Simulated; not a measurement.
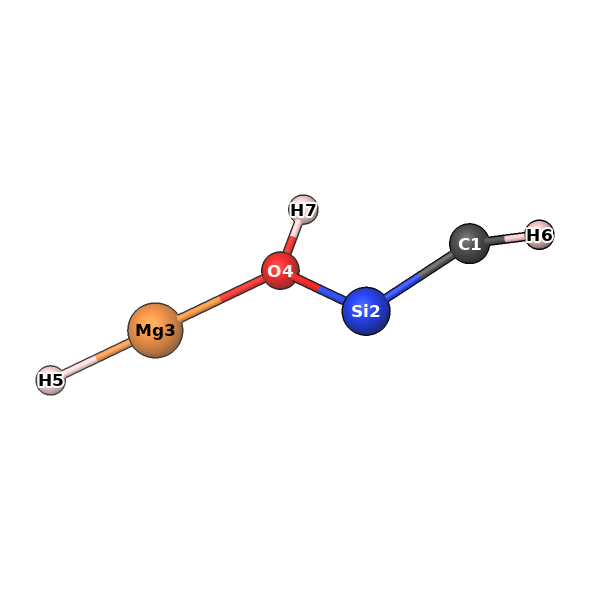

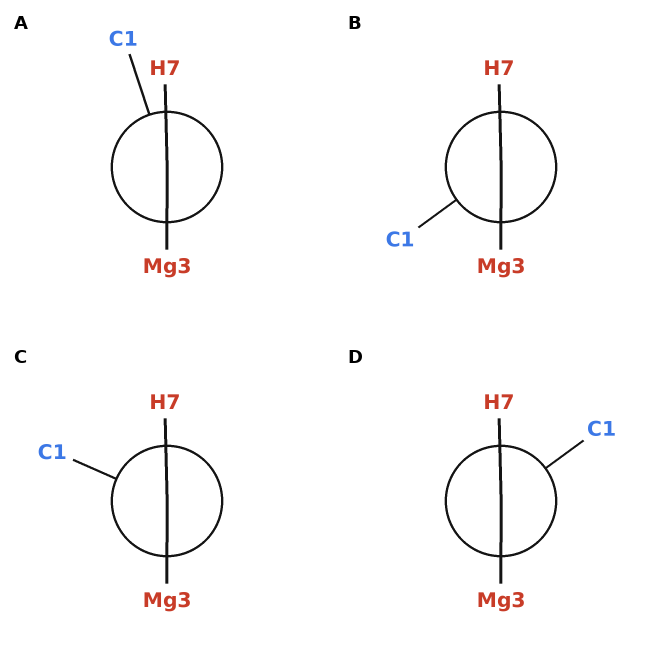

Distant atoms are faded towards the background colour. Bonds that would overlap in a projection are set slightly apart. Charge +1, singlet. The geometry was computed by an optimisation with PBE-D4/def2-SVP. No frequency run is at hand to confirm it as a minimum.

Question: Which Newman projection shows the view along O4–Si2, with O4 in front?

Answer: A. The torsion angle Mg3–O4–Si2–C1 is 174°, antiperiplanar (anti).

Cost: the run behind this (7 atoms in its input) needed 33 s of wall time on 2 threads of Arm Neoverse V1. The host was shared, and the program was a development build.
